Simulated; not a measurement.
# CH$_{5}$F$_{2}$NSi: what the fields show

Input file:

```
crystal:
  periodic: [false, false, false]
  atoms:
    - { symbol: F, position_ang: [-1.3554, -2.0748, -0.2302] }
    - { symbol: C, position_ang: [-0.7586, -1.0351, 0.4041] }
    - { symbol: F, position_ang: [0.0348, -1.6183, 1.2896] }
    - { symbol: "N", position_ang: [0.092, -0.3098, -0.5739] }
    - { symbol: Si, position_ang: [0.8685, 1.0793, -0.2125] }
    - { symbol: H, position_ang: [-1.4987, -0.4071, 0.9282] }
    - { symbol: H, position_ang: [-0.5624, -0.1606, -1.3611] }
    - { symbol: H, position_ang: [1.8879, 0.8218, 0.8644] }
    - { symbol: H, position_ang: [-0.1375, 2.0835, 0.3057] }
    - { symbol: H, position_ang: [1.5124, 1.57, -1.4115] }
basis:
  gaussian: { orbitals: def2-SVP }
hamiltonian:
  xc: b3lyp
relax:
  f_tol: 0.02
  max_steps: 50
output:
  orbitals: {}
```

Run with:

```sh
dft run input.yaml --threads 2 --pin off --max-ram 3072MiB --backend cpu --events-out ev --progress --plain --runs-dir out
```

The fields are those of the run's last geometry, not of the input's.

These are results of an electronic-structure code, RKS B3LYP/def2-SVP, not measurements.

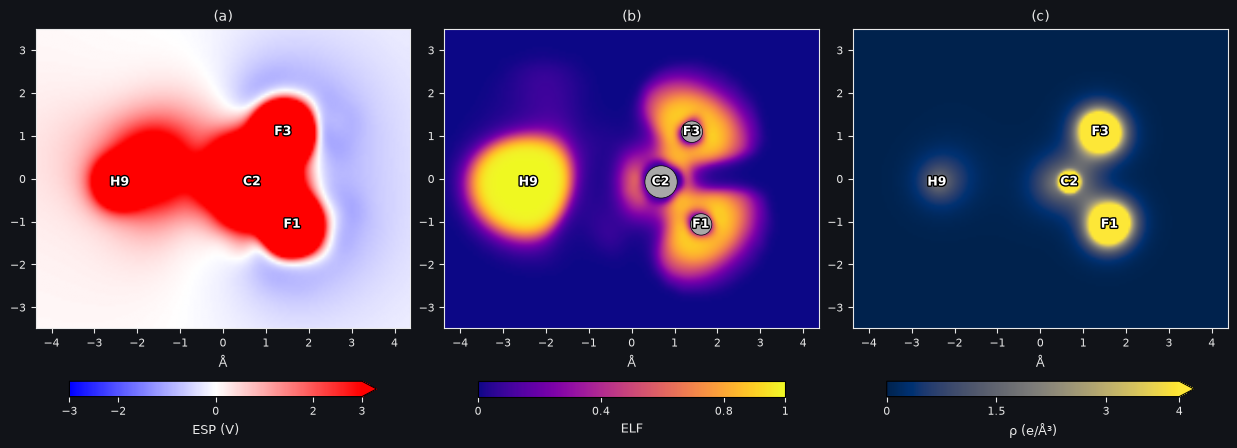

Figure 1. (a) electrostatic potential; (b) electron localisation function; (c) total electron density on the plane of atoms F1, C2 and F3. Grey discs cover the atomic cores in the ELF map.

What do the fields say about this system?

Answer.
- The section cuts through F, C and H sites.
- C–F (1.36 Å): ρ is about 2.2 e/Å³ halfway, with its minimum of 1.7 e/Å³ about 0.5 Å from C; the ELF peaks at about 0.85 between the atoms (a polar covalent bond).
- The ELF also peaks beside F1 and F3, away from the bonds: lone-pair regions.
- In this plane, outside the dense part of the molecule, the potential is most negative (−1.0 V) near F3.

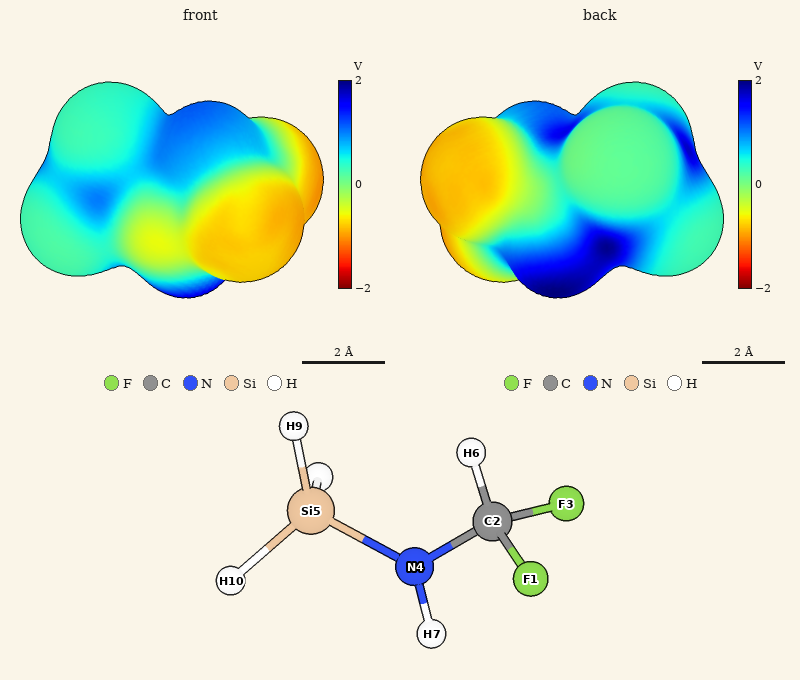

Figure 2. The molecular electrostatic potential painted on the density surface at 0.002 e/bohr³, seen from the front and from behind; red is negative and blue positive. The bare structure is drawn below in the same view.

Where is the surface potential most negative and most positive?

Answer. The most negative region (about −1.0 V) lies over F1 and F3, the most positive (about +1.9 V) over Si5 and H7.

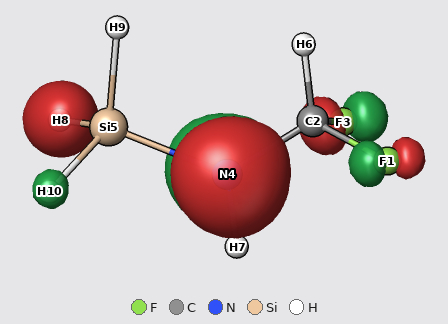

Figure 3. The HOMO at ±0.2 Å⁻³ᐟ² (green and red are the two phases), seen across its widest extent.

What is the character of this orbital?

Answer. It lies mainly on N4 (about 55 %), H8 (about 10 %) and F3 (about 5 %). Its energy is −7.65 eV.

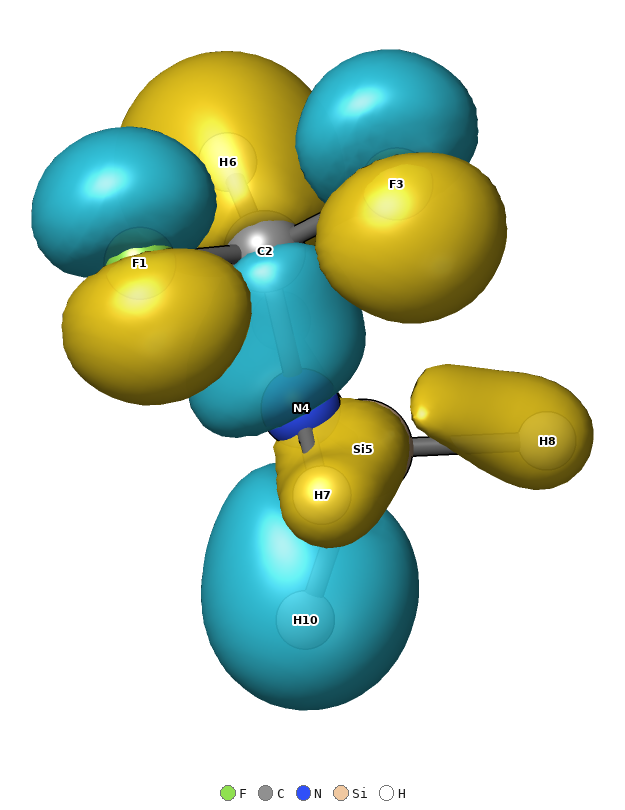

Figure 4. The HOMO−1 at ±0.1 Å⁻³ᐟ² (yellow and cyan are the two phases), seen at an oblique angle.

Where does this orbital lie, and at what energy?

Answer. By Hirshfeld shares it lies mainly on F3 (about 25 %), F1 (about 20 %), C2 (about 15 %), H6 (about 10 %), N4 (about 10 %) and Si5 (about 10 %). Its energy is −9.84 eV.

Cost: the B3LYP/def2-SVP relaxation behind this (10 atoms in its input) took 24 s on 2 threads of AMD EPYC 9R45 (Zen 5), with a peak memory of 0.22 GiB. The host was shared with other jobs. The program was a development build.
